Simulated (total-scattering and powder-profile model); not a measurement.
# Peak widths in the powder pattern of Cu₂Ni: size and strain

Cu₂Ni, orthorhombic, space group Amm2 (No. 38); a = 4.171 Å, b = 2.530 Å and c = 13.114 Å. The lines were simulated for Cu Kα₁ and Kα₂ radiation with everything equal but the crystallites: large ones, ones of 50 nm and 30 nm, and ones with a microstrain of 0.1 %. The left panel shows the shape that the simulation gives one line, without its neighbours; the right one shows the widths of all lines. All widths are those of the Kα₁ line alone; the Kα₂ line beside it widens the peak that is measured.

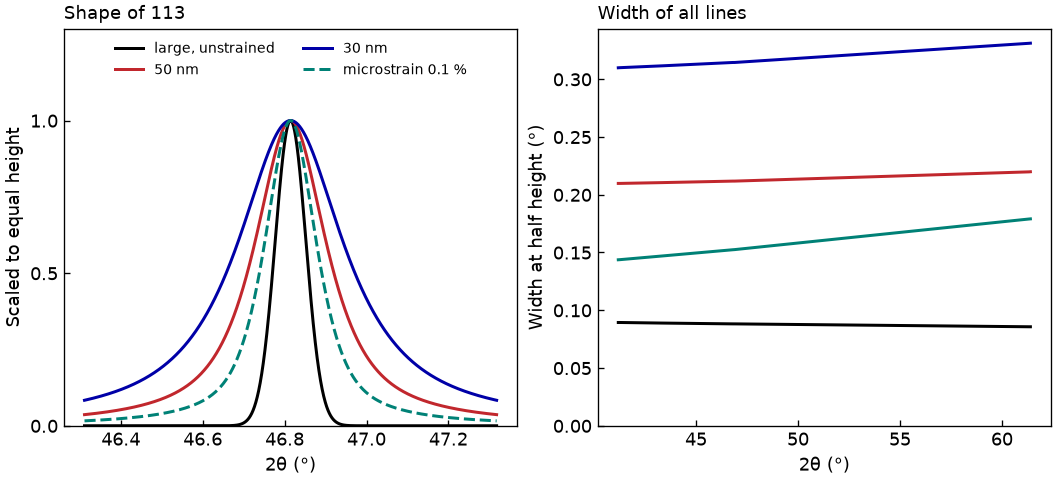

(113) at 46.8° is 0.088° wide for large, unstrained crystallites, which is the instrument's share, and 0.315° for crystallites of 30 nm. Scherrer's formula D = 0.9λ/(β cos θ), with the difference of 0.226° as β, gives 38 nm against the 30 nm put in; the two widths don't simply add, since the instrument's part is Gaussian and that of the size Lorentzian. Microstrain, a spread of the lattice constants, broadens lines by 4ε tan θ and so acts most at high angles (0.144° to 0.179° wide over this range at 0.1 %), while the size broadens them by 1/cos θ, nearly evenly at low angles. That difference tells the two apart. The run says nothing on whether this crystal structure is the stable one.
